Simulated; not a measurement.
# C$_{2}$H$_{7}$BSi: nudged elastic band (part 1 of 2)

The run: nudged elastic band of C$_{2}$H$_{7}$BSi. Method and program: RKS PBE/6-31G*.

It belongs to a series of runs on one base structure; here: band between the two ends.

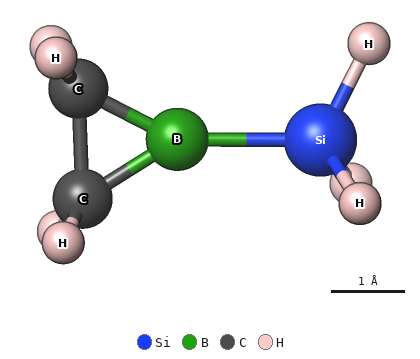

Figure 1. The structure as given in the input (ball-and-stick view, seen on its broad side).

### Input
```yaml
crystal:
  periodic: [false, false, false]
  atoms:
    - { symbol: Si, position_ang: [-0.923661, 1.535299, -0.796438] }
    - { symbol: B, position_ang: [-0.003291, -0.006586, 0.061713] }
    - { symbol: C, position_ang: [0.310507, -0.934939, 1.260182] }
    - { symbol: C, position_ang: [0.973728, -1.201188, -0.099042] }
    - { symbol: H, position_ang: [-1.762416, 1.026492, -1.938674] }
    - { symbol: H, position_ang: [-1.8185, 2.349324, 0.0948] }
    - { symbol: H, position_ang: [0.100711, 2.467031, -1.386652] }
    - { symbol: H, position_ang: [-0.455962, -1.63733, 1.614503] }
    - { symbol: H, position_ang: [0.937818, -0.561868, 2.080933] }
    - { symbol: H, position_ang: [0.655949, -2.083513, -0.670947] }
    - { symbol: H, position_ang: [2.050517, -1.009622, -0.199879] }
basis:
  gaussian: { orbitals: "6-31G*" }
hamiltonian:
  xc: pbe
neb:
  order_check: false
  images: 9
  f_tol: 0.05
  max_iterations: 45
  final_atoms:
    - { symbol: Si, position_ang: [-0.76045935, 1.30764952, -0.89435385] }
    - { symbol: B, position_ang: [0.41740808, -0.3417821, -0.87012866] }
    - { symbol: C, position_ang: [0.32363441, -0.89499724, 1.62216225] }
    - { symbol: C, position_ang: [0.77740552, -1.18281042, 0.37495269] }
    - { symbol: H, position_ang: [-1.91060702, 1.10228361, -1.84621781] }
    - { symbol: H, position_ang: [-1.35449363, 1.74259462, 0.41984196] }
    - { symbol: H, position_ang: [0.02119846, 2.4807029, -1.4278683] }
    - { symbol: H, position_ang: [0.58460082, -1.49656775, 2.50296761] }
    - { symbol: H, position_ang: [-0.33339603, -0.03582755, 1.80435123] }
    - { symbol: H, position_ang: [0.86783484, -0.6755716, -1.94282509] }
    - { symbol: H, position_ang: [1.4322739, -2.062574, 0.27761697] }
  initial_path:
    images:
      - { positions_ang: [[-0.923661, 1.535299, -0.796438], [-0.003291, -0.006586, 0.061713], [0.310507, -0.934939, 1.260182], [0.973728, -1.201188, -0.099042], [-1.762416, 1.026492, -1.938674], [-1.8185, 2.349324, 0.0948], [0.100711, 2.467031, -1.386652], [-0.455962, -1.63733, 1.614503], [0.937818, -0.561868, 2.080933], [0.655949, -2.083513, -0.670947], [2.050517, -1.009622, -0.199879]] }
      - { positions_ang: [[-0.90547602, 1.49822857, -0.8046228], [0.00354585, -0.02083842, 0.05333103], [0.31756145, -0.94681257, 1.26491734], [1.00313941, -1.22431962, -0.07306355], [-1.7501184, 0.9938684, -1.9450339], [-1.80359894, 2.29834447, 0.10014404], [0.10781092, 2.44230748, -1.3850629], [-0.44899279, -1.63844868, 1.60892855], [0.95155624, -0.54067715, 2.0837728], [0.52915308, -1.90538575, -0.71817566], [2.0608192, -1.01316675, -0.16463594]] }
      - { positions_ang: [[-0.88729103, 1.46115815, -0.81280759], [0.01038269, -0.03509083, 0.04494905], [0.32461589, -0.95868614, 1.26965268], [1.03255081, -1.24745123, -0.0470851], [-1.7378208, 0.96124481, -1.9513938], [-1.78869788, 2.24736495, 0.10548807], [0.11491085, 2.41758397, -1.38347381], [-0.44202358, -1.63956736, 1.60335409], [0.96529449, -0.5194863, 2.0866126], [0.40235717, -1.72725851, -0.76540431], [2.0711214, -1.0167115, -0.12939288]] }
      - { positions_ang: [[-0.86910605, 1.42408772, -0.82099239], [0.01721954, -0.04934325, 0.03656708], [0.33167034, -0.97055971, 1.27438801], [1.06196222, -1.27058285, -0.02110665], [-1.7255232, 0.92862121, -1.9577537], [-1.77379683, 2.19638542, 0.11083211], [0.12201077, 2.39286045, -1.38188471], [-0.43505437, -1.64068604, 1.59777964], [0.97903273, -0.49829545, 2.0894524], [0.27556125, -1.54913126, -0.81263297], [2.08142359, -1.02025625, -0.09414982]] }
      - { positions_ang: [[-0.85092106, 1.38701729, -0.82917718], [0.02405639, -0.06359566, 0.0281851], [0.33872479, -0.98243328, 1.27912335], [1.09137362, -1.29371447, 0.0048718], [-1.7132256, 0.89599762, -1.9641136], [-1.75889577, 2.14540589, 0.11617615], [0.12911069, 2.36813693, -1.38029562], [-0.42808516, -1.64180472, 1.59220519], [0.99277098, -0.4771046, 2.09229219], [0.14876533, -1.37100401, -0.85986162], [2.09172579, -1.02380099, -0.05890676]] }
      - { positions_ang: [[-0.83273608, 1.34994687, -0.83736198], [0.03089323, -0.07784808, 0.01980313], [0.34577924, -0.99430685, 1.28385869], [1.12078503, -1.31684609, 0.03085025], [-1.70092799, 0.86337402, -1.9704735], [-1.74399471, 2.09442636, 0.12152018], [0.13621062, 2.34341342, -1.37870652], [-0.42111596, -1.6429234, 1.58663074], [1.00650922, -0.45591375, 2.09513199], [0.02196942, -1.19287677, -0.90709028], [2.10202799, -1.02734574, -0.0236637]] }
      - { positions_ang: [[-0.81828073, 1.3414874, -0.84876035], [0.1081962, -0.13063488, -0.15818323], [0.34135027, -0.97444493, 1.3515194], [1.05210913, -1.29003895, 0.09967074], [-1.7428638, 0.91115594, -1.94562236], [-1.66609449, 2.02406001, 0.18118454], [0.11320819, 2.37087131, -1.38853888], [-0.2199726, -1.61365227, 1.76989811], [0.73852817, -0.37189651, 2.03697584], [0.1911425, -1.08941573, -1.11423724], [1.96807717, -1.23439139, 0.03659243]] }
      - { positions_ang: [[-0.80382539, 1.33302793, -0.86015873], [0.18549917, -0.18342169, -0.33616959], [0.3369213, -0.954583, 1.41918011], [0.98343323, -1.26323182, 0.16849122], [-1.78479961, 0.95893786, -1.92077122], [-1.58819428, 1.95369367, 0.24084889], [0.09020576, 2.39832921, -1.39837123], [-0.01882925, -1.58438114, 1.95316549], [0.47054712, -0.28787927, 1.97881969], [0.36031558, -0.9859547, -1.3213842], [1.83412635, -1.44143705, 0.09684856]] }
      - { positions_ang: [[-0.78937004, 1.32456846, -0.8715571], [0.26280214, -0.23620849, -0.51415595], [0.33249234, -0.93472108, 1.48684083], [0.91475732, -1.23642469, 0.23731171], [-1.82673541, 1.00671978, -1.89592008], [-1.51029406, 1.88332732, 0.30051325], [0.06720332, 2.42578711, -1.40820359], [0.18231411, -1.55511001, 2.13643286], [0.20256607, -0.20386203, 1.92066354], [0.52948867, -0.88249367, -1.52853116], [1.70017553, -1.6484827, 0.1571047]] }
      - { positions_ang: [[-0.77491469, 1.31610899, -0.88295548], [0.34010511, -0.2889953, -0.69214231], [0.32806337, -0.91485916, 1.55450154], [0.84608142, -1.20961756, 0.3061322], [-1.86867122, 1.05450169, -1.87106895], [-1.43239384, 1.81296097, 0.3601776], [0.04420089, 2.453245, -1.41803595], [0.38345746, -1.52583888, 2.31970024], [-0.06541498, -0.11984479, 1.86250738], [0.69866175, -0.77903264, -1.73567813], [1.56622472, -1.85552835, 0.21736083]] }
      - { positions_ang: [[-0.76045935, 1.30764952, -0.89435385], [0.41740808, -0.3417821, -0.87012866], [0.32363441, -0.89499724, 1.62216225], [0.77740552, -1.18281042, 0.37495269], [-1.91060702, 1.10228361, -1.84621781], [-1.35449363, 1.74259462, 0.41984196], [0.02119846, 2.4807029, -1.4278683], [0.58460082, -1.49656775, 2.50296761], [-0.33339603, -0.03582755, 1.80435123], [0.86783484, -0.6755716, -1.94282509], [1.4322739, -2.062574, 0.27761697]] }
```

Launch command:
```bash
dft run input.yaml --threads 1 --pin off --max-ram 2048MiB --backend cpu --events-out ev --progress --plain --runs-dir out
```

### Output
```
Engine: dft, aarch64-unknown-linux-gnu
Functional definition: PBE
  parameter kappa = 0.804
  parameter beta = 0.06672455060314922
  exchange = pbe_x(kappa = kappa, mu = beta*pi^2/3)
  correlation = pbe_c(beta = beta)
989 factors; their error is unknown
mean field evaluation 1: about -10723.7189 eV, gradient 5.4e1 eV
mean field evaluation 2: about -10677.1195 eV, gradient 1.2e2 eV
mean field evaluation 4: about -10731.0426 eV, gradient 8.1e0 eV
mean field evaluation 8: about -10731.1576 eV, gradient 3.6e-1 eV
mean field evaluation 16: about -10731.1579 eV, gradient 1.1e-4 eV
mean field -10731.15785631 eV, -394.3627773794 hartree, gradient 4.3e-6 eV, S^2 0.000000; 0 other end points of the search recorded, 0 dependent functions left out
the calculation of the forces begins
reference -10731.15788771 eV, -394.3627785333 hartree; 19, 19 occupied and 59, 59 virtual orbitals, 989 factors
989 factors; their error is unknown
mean field evaluation 32: about -10731.4172 eV, gradient 1.8e-4 eV
mean field -10731.41722174 eV, -394.3723088831 hartree, gradient 3.5e-5 eV, S^2 0.000000; 0 other end points of the search recorded, 0 dependent functions left out
[... from here on the field's lines of each further geometry are left out, up to the last ...]
NEB iter   1: max|band force component| = 1.508e1 eV/Å  barrier→ = 6.4649 eV  barrier← = 6.7242 eV  Δτ_max = 0.2000 Å  (306 SCF iters)
NEB iter   2: max|band force component| = 3.398e0 eV/Å  barrier→ = 2.4643 eV  barrier← = 2.7236 eV  Δτ_max = 0.2000 Å  (282 SCF iters)
NEB iter   3: max|band force component| = 2.246e0 eV/Å  barrier→ = 1.5907 eV  barrier← = 1.8500 eV  Δτ_max = 0.1967 Å  (273 SCF iters)
NEB iter   4: max|band force component| = 1.445e0 eV/Å  barrier→ = 1.2740 eV  barrier← = 1.5334 eV  Δτ_max = 0.1989 Å  (258 SCF iters)
NEB iter   5: max|band force component| = 1.798e0 eV/Å  barrier→ = 1.5374 eV  barrier← = 1.7968 eV  Δτ_max = 0.1015 Å  (251 SCF iters)
NEB iter   6: max|band force component| = 1.739e0 eV/Å  barrier→ = 1.3482 eV  barrier← = 1.6076 eV  Δτ_max = 0.0971 Å  (262 SCF iters)
NEB iter   7: max|band force component| = 1.505e0 eV/Å  barrier→ = 1.2384 eV  barrier← = 1.4978 eV  Δτ_max = 0.2000 Å  (266 SCF iters)
NEB iter   8: max|band force component| = 2.477e0 eV/Å  barrier→ = 1.5318 eV  barrier← = 1.7911 eV  Δτ_max = 0.1002 Å  (272 SCF iters)
NEB iter   9: max|band force component| = 1.269e0 eV/Å  barrier→ = 1.3503 eV  barrier← = 1.6097 eV  Δτ_max = 0.2000 Å  (261 SCF iters)
NEB iter  10: max|band force component| = 1.197e0 eV/Å  barrier→ = 1.2115 eV  barrier← = 1.4708 eV  Δτ_max = 0.0597 Å  (269 SCF iters)
NEB iter  11: max|band force component| = 6.541e-1 eV/Å  barrier→ = 1.1119 eV  barrier← = 1.3713 eV  Δτ_max = 0.0686 Å  (258 SCF iters)
NEB iter  12: max|band force component| = 5.349e-1 eV/Å  barrier→ = 1.0753 eV  barrier← = 1.3347 eV  CI = image 4  Δτ_max = 0.1598 Å  (264 SCF iters)
NEB iter  13: max|band force component| = 4.539e-1 eV/Å  barrier→ = 1.1712 eV  barrier← = 1.4306 eV  CI = image 4  Δτ_max = 0.1221 Å  (263 SCF iters)
NEB iter  14: max|band force component| = 3.514e-1 eV/Å  barrier→ = 1.1852 eV  barrier← = 1.4446 eV  CI = image 4  Δτ_max = 0.0649 Å  (257 SCF iters)
NEB iter  15: max|band force component| = 2.632e-1 eV/Å  barrier→ = 1.1706 eV  barrier← = 1.4300 eV  CI = image 4  Δτ_max = 0.0759 Å  (273 SCF iters)
NEB iter  16: max|band force component| = 1.241e-1 eV/Å  barrier→ = 1.1664 eV  barrier← = 1.4258 eV  CI = image 4  Δτ_max = 0.1192 Å  (266 SCF iters)
NEB iter  17: max|band force component| = 9.208e-2 eV/Å  barrier→ = 1.1627 eV  barrier← = 1.4220 eV  CI = image 4  Δτ_max = 0.0523 Å  (261 SCF iters)
NEB iter  18: max|band force component| = 8.751e-2 eV/Å  barrier→ = 1.1606 eV  barrier← = 1.4200 eV  CI = image 4  Δτ_max = 0.0706 Å  (266 SCF iters)
NEB iter  19: max|band force component| = 5.544e-2 eV/Å  barrier→ = 1.1591 eV  barrier← = 1.4184 eV  CI = image 4  Δτ_max = 0.0509 Å  (265 SCF iters)
NEB iter  20: max|band force component| = 5.167e-2 eV/Å  barrier→ = 1.1585 eV  barrier← = 1.4179 eV  CI = image 4  Δτ_max = 0.0582 Å  (267 SCF iters)
NEB iter  21: max|band force component| = 3.292e-1 eV/Å  barrier→ = 1.1585 eV  barrier← = 1.4179 eV  CI = image 4  Δτ_max = 0.0292 Å  (270 SCF iters)
the calculation of the forces begins
reference -10731.41097363 eV, -394.3720792693 hartree; 19, 19 occupied and 59, 59 virtual orbitals, 989 factors
989 factors; their error is unknown
mean field -10729.99942734 eV, -394.3202059001 hartree, gradient 2.9e-5 eV, S^2 0.000000; 1 other end points of the search recorded, 0 dependent functions left out
the calculation of the forces begins
reference -10729.99945947 eV, -394.3202070807 hartree; 19, 19 occupied and 59, 59 virtual orbitals, 989 factors
NEB iter  22: max|band force component| = 4.655e-2 eV/Å  barrier→ = 1.1584 eV  barrier← = 1.4178 eV  CI = image 4  Δτ_max = 0.0000 Å  (553 SCF iters)
```

Timing: the PBE/6-31G* path search behind this (11 atoms in its input) took 9.1 min of wall time on one thread of Arm Neoverse V1, with a peak memory of 0.15 GiB. The host was shared, so the time is rough. The program was a development build.
